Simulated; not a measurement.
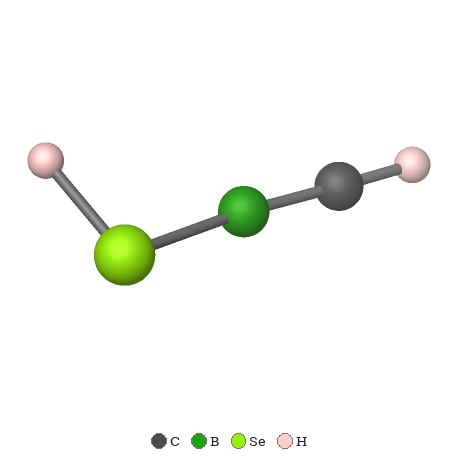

The species has charge +1 and is a spin singlet. The geometry was computed by an optimisation with PBE0-D4/def2-TZVP. No frequency run is at hand to confirm it as a minimum. Properties computed with RKS PBE0-D4/def2-TZVPP.

Predict the main results.

The species is CH2BSe(+).
- HOMO energy (Kohn–Sham orbital): −13.69 eV
- LUMO energy (Kohn–Sham orbital): −11.31 eV
- HOMO–LUMO gap: 2.38 eV

Timing: the PBE0-D4/def2-TZVPP run behind this (5 atoms in its input) took 1.6 s (wall time) on 2 threads of Intel Xeon Platinum 8488C. The host was shared, so the time is rough. The program was a development build.
